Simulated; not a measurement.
## Single-point calculation, with input and output: K2PtH6

K2PtH6 (P-31m, 9 atoms in the cell), computed with DFT PBEsol, scalar-relativistic, plane waves, PAW, no spin polarisation.

The structure was made by swapping elements on the sites of another compound; it need not be a known phase. It belongs to a series of runs on one base structure; here: Li2ZrF6 type (P-31m, No. 162). Figures and captions count atoms from 1; the log counts them from 0 in places.

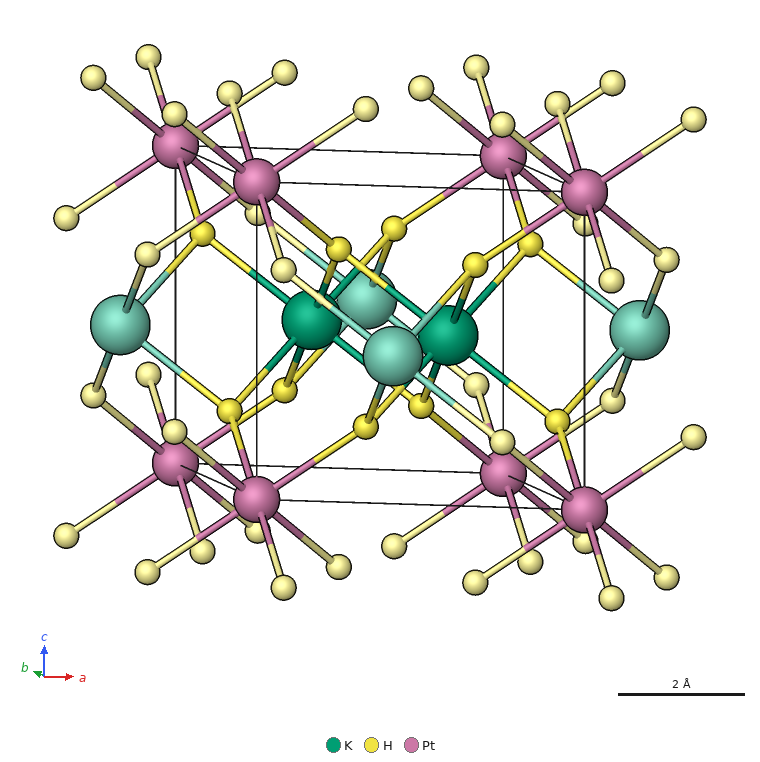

Fig. 1: The structure (ball-and-stick view of the cell of the calculation, seen slightly off an axis; neighbours outside the cell are drawn fainter). An atom can appear more than once, as a periodic image. Near neighbours in the periodic cell (some may lie outside the picture): K has 6 H at 2.25 Å; H has 2 K at 2.25 Å and 1 Pt at 2.19 Å; Pt has 6 H at 2.19 Å.

Input:
```yaml
crystal:
  lattice:
    - [5.4461955127, 0.0, 0.0]
    - [-2.7230977564, 4.7165436681, 0.0]
    - [0.0, 0.0, 5.0962376285]
  atoms:
    - { symbol: K, position: [0.3333333333, 0.6666666667, 0.5] }
    - { symbol: K, position: [0.6666666667, 0.3333333333, 0.5] }
    - { symbol: H, position: [0.333, 0.0, 0.24] }
    - { symbol: H, position: [0.0, 0.333, 0.24] }
    - { symbol: H, position: [0.667, 0.667, 0.24] }
    - { symbol: H, position: [0.0, 0.667, 0.76] }
    - { symbol: H, position: [0.667, 0.0, 0.76] }
    - { symbol: H, position: [0.333, 0.333, 0.76] }
    - { symbol: Pt, position: [0.0, 0.0, 0.0] }
basis:
  ecutwfc: 420
kpoints:
  mp_grid: { grid: [6, 6, 4] }
hamiltonian:
  xc: pbesol
scf:
  occupations: { method: gaussian, width: 0.1 }
  lower_state_search: "off"
output:
  forces: true
  stress: true
  eigenvalues: true
```

Hardware: 1 thread of Arm Neoverse V1, 24 GiB of memory available, shared host.

Command:
```bash
dft run input.yaml --threads 1 --pin off --max-ram 2560MiB --backend cpu --events-out ev --progress --plain --runs-dir out
```

Output:
```
Engine: dft, aarch64-unknown-linux-gnu
Pseudopotentials: kind: paw
Pseudopotential: K, paw, valence charge 9, recommended cutoff 420 eV (normal), K.paw
Pseudopotential: H, paw, valence charge 1, recommended cutoff 420 eV (normal), H.paw
Pseudopotential: Pt, paw, valence charge 18, recommended cutoff 420 eV (normal), Pt.paw
Functional definition: PBEsol
  exchange = pbesol_x
  correlation = pbesol_c
Crystal: 9 atoms, lattice volume = 130.908 Å³
Basis set: ecut = 420 eV, 2579 PW (Γ), exchange–correlation on 80×80×72 points (8 copies of the dense FFT grid, shifted against one another)
Bands: 30, of which v1, the nominal top of the filled ones, is band 21 counted from 1 (20 counted from 0)
Symmetry: 12 space group operations
Space group: P-31m (ITA 162), of the structure as read, at distance tolerance 5.1e-5 Å
k-points: 24 of 144
Non-local potential: K, projectors of the file, l = 0: 3, l = 1: 2, l = 2: 2
Non-local potential: H, projectors of the file, l = 0: 2, l = 1: 1
Non-local potential: Pt, projectors of the file, l = 0: 3, l = 1: 2, l = 2: 2, l = 3: 1
PAW form: soft (Blöchl's): semilocal exchange-correlation on the pseudo side does not see the compensation charge
PAW frozen core: K, regenerated for the run's functional, and the local potential with it (the file was generated under x = pbe(κ = 0.804, μ = 0.2195149727645171), c = pbe(β = 0.06672455060314922))
PAW frozen core: Pt, regenerated for the run's functional, and the local potential with it (the file was generated under x = pbe(κ = 0.804, μ = 0.2195149727645171), c = pbe(β = 0.06672455060314922))
PAW one-centre angular grid: K, 110 points (default); XC on 64 Gauss nodes
PAW one-centre angular grid: H, 110 points (default); XC on 64 Gauss nodes
PAW one-centre angular grid: Pt, 590 points (default); XC on 64 Gauss nodes
Initial density: superposition of atomic densities (neutral atoms: chi_scale 0, normalization atom), corrected by the library's trained network
Initial wavefunctions: pseudopotential atomic-orbital guess
Functional: x = pbesol(κ = 0.804, μ = 0.12345679012345678), c = pbesol(β = 0.046)
SCF iter   1: F=—  HF=-15504.325105 eV  |F-HF|=—  |Δ(HF+E_count)|=         —  Δρ=1.17e-2  dr2=1.02e-1  ethr=1.77e-3  ⟨swp⟩=6.2  Hψ=3289  notcnv=0  defer=25
preconditioner: auto → Resta (q_TF=auto, 2.257 Å⁻¹)  ε∞=3.4  [insulator: Δε(μ)=1.323 eV  Ē_g=11.415 eV  σ=0.100 eV  W_gap=1.00  n_scr=20 (ndim 8)  ℏωp=17.8 eV  f_vac=0.034  D(μ)=0.00/eV (n_scr^D=0)  ε∞_Penn≈3.4]
SCF iter   2: F=—  HF=-15504.301450 eV  |F-HF|=—  |Δ(HF+E_count)|=   2.37e-2  Δρ=5.83e-3  dr2=2.61e-2  ethr=2.43e-4  ⟨swp⟩=1.0  Hψ=912  notcnv=0  defer=34
SCF iter   3: F=—  HF=-15504.297972 eV  |F-HF|=—  |Δ(HF+E_count)|=   3.48e-3  Δρ=2.25e-3  dr2=1.32e-2  ethr=6.20e-5  ⟨swp⟩=2.0  Hψ=840  notcnv=0  defer=11
automatic band count: iteration 3 solves 29 bands in place of 30: the levels show a gap, and the empty bands left out lie too high to hold charge; the band table lists the bands solved (type scf.n_extra_bands for more)
SCF iter   4: F=—  HF=-15504.296267 eV  |F-HF|=—  |Δ(HF+E_count)|=   1.71e-3  Δρ=6.63e-4  dr2=5.64e-4  ethr=3.14e-5  ⟨swp⟩=2.0  Hψ=716  notcnv=0  defer=11
SCF iter   5: F=—  HF=-15504.296484 eV  |F-HF|=—  |Δ(HF+E_count)|=   2.17e-4  Δρ=1.54e-4  dr2=5.94e-5  ethr=1.34e-6  ⟨swp⟩=2.0  Hψ=861  notcnv=0  defer=11
SCF iter   6: F=—  HF=-15504.296510 eV  |F-HF|=—  |Δ(HF+E_count)|=   2.64e-5  Δρ=2.45e-5  dr2=1.29e-6  ethr=1.41e-7  ⟨swp⟩=2.0  Hψ=832  notcnv=0  defer=11
SCF iter   7: F=-15504.296512 eV  HF=-15504.296512 eV  |F-HF|=1.78e-8  |Δ(HF+E_count)|=   1.78e-6  Δρ=5.82e-6  dr2=6.92e-8  ethr=2.38e-10  ⟨swp⟩=7.0  Hψ=3199  notcnv=0
SCF 1 converged in 7 iterations: F = -15504.296512 eV  dr2 = 6.92e-8
  greatest PAW one-centre occupation: 1.000 electrons in one spin orbital (limit 2), on the Pt atom at site 8 (counted from 0), in its partial waves of l = 0
SCF converged after 7 iterations
Free energy (F): -15504.296512 eV
Harris-Foulkes:  -15504.296512 eV  (|F-HF|=1.78e-8)
Internal energy: -15504.296512 eV  (E = F + TS)
E sigma→0 (E₀):  -15504.296512 eV
Fermi energy:    3.196787 eV
--- Per-component energies (eV) ---
  E_band       = -690.172944
  E_kinetic    = 1208.129932
  E_local      = -4224.186021  (includes V_loc(G=0)·N_el)
  E_nonlocal   = 237.206857
  E_hartree    = 1563.491500
  E_xc         = -571.456158
  E_vxc        = -687.226453  (∫ρ·V_xc dr)
  E_paw        = -10841.155146  (= ΣΔE_a)
  E_vpaw       = -351.064532  (= ΣTr[D̂ρ^β])
  E_aug_tail   = -0.005942  (compensation charges beyond the density's cutoff)
  E_ewald      = -2876.824286
  E_core_change = 0.502752  (= ΣΔE_core)
  E_smearing   = -0.000000  (= −TS)
  E_closure    = 0.000000  (closes the sum)
  Σ components = -15504.296512   (vs F -15504.296512, Δ=0.00e0)
--- Forces (eV/Å), atoms counted from 1 ---
  atom   1  K      0.00000000     0.00000000     0.00000000
  atom   2  K     -0.00000000    -0.00000000     0.00000000
  atom   3  H     -2.57833176    -0.00000000    -2.02814116
  atom   4  H      1.28916588    -2.23290081    -2.02814116
  atom   5  H      1.28916588     2.23290081    -2.02814116
  atom   6  H     -1.28916588     2.23290081     2.02814116
  atom   7  H      2.57833176     0.00000000     2.02814116
  atom   8  H     -1.28916588    -2.23290081     2.02814116
  atom   9  Pt     0.00000000     0.00000000     0.00000000
  max |Σ_I F_I| component: 4.44e-16 eV/Å
--- Stress (GPa, compression-positive) ---
       -7.219317       0.000000       0.000000
        0.000000      -7.219317      -0.000000
        0.000000      -0.000000      -9.597563
  P = ⅓ Tr σ = -8.0121 GPa (-80.121 kbar)
--- Band table (eV; the first three rows and the last of 24) ---
  k-point 0: bands = ["-94.8633", "-48.9416", "-48.9416", "-48.9282", "-26.2852", "-26.0374", "-10.3259", "-10.3259", "-9.9339", "-9.5647", "-9.5232", "-9.5232", "-1.8235", "0.0581", "0.0581", "1.3295", "1.4214", "1.4214", "1.9162", "1.9162", "2.3380", "4.7382", "4.7382", "6.6576", "7.6908", "8.2427", "8.2427", "9.3785", "10.6605"]
  k-point 1: bands = ["-94.8633", "-48.9416", "-48.9416", "-48.9282", "-26.2849", "-26.0373", "-10.3235", "-10.3235", "-9.9543", "-9.5707", "-9.5227", "-9.5227", "-1.4552", "-0.0573", "-0.0573", "1.2105", "1.4048", "1.4048", "1.6249", "2.2063", "2.2063", "4.4535", "4.4535", "7.4796", "8.1592", "8.4521", "8.4521", "9.6888", "9.6888"]
  k-point 2: bands = ["-94.8633", "-48.9416", "-48.9416", "-48.9282", "-26.2846", "-26.0371", "-10.3210", "-10.3210", "-9.9745", "-9.5766", "-9.5223", "-9.5223", "-0.7960", "-0.1554", "-0.1554", "0.3247", "1.3885", "1.3885", "1.5230", "2.5430", "2.5430", "4.1165", "4.1165", "8.1394", "8.7432", "8.7432", "8.8909", "9.1331", "9.1331"]
  k-point 23: bands = ["-94.8633", "-48.9416", "-48.9416", "-48.9282", "-26.1627", "-26.1627", "-10.4768", "-9.9411", "-9.9411", "-9.7565", "-9.7565", "-9.3600", "-0.3745", "-0.1629", "-0.1629", "1.2251", "1.3053", "1.3053", "1.5928", "1.5928", "1.6451", "4.0230", "4.0230", "7.4571", "8.6466", "9.2075", "9.2075", "10.0338", "10.0338"]
```

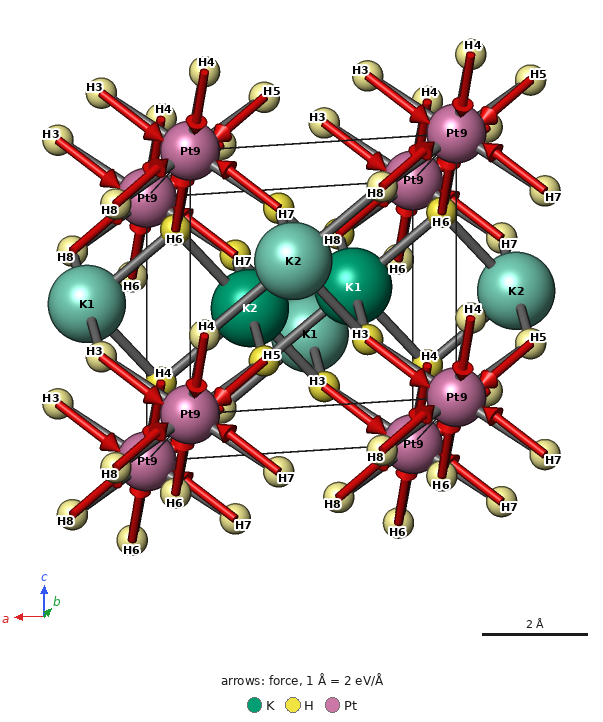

Fig. 2: Forces on the atoms as red arrows (ball-and-stick view of the cell of the calculation, seen at an oblique angle; neighbours outside the cell are drawn fainter; atoms are numbered from 1 in the order of the input). The largest act on all 6 H atoms (3.28 eV/Å). The geometry is not a stationary point of this energy.

Summary:

| quantity | value |
| --- | --- |
| outcome | converged |
| space group (tolerance 0.01 Å) | P-31m (162) |
| electrons treated | 42 |
| free energy | −15504.2965 eV |
| Fermi energy | 3.197 eV |
| gap on the k-point mesh | 1.31 eV |
| pressure | −8.01 GPa |
| largest force (length of the vector) | 3.280 eV/Å |
| wall time | 6.5 s |
| peak memory | 0.39 GiB |

Spin–orbit coupling is left out, which matters for Pt. The cell is under a tension of 8.0 GPa at this level, so it is not at its equilibrium volume.
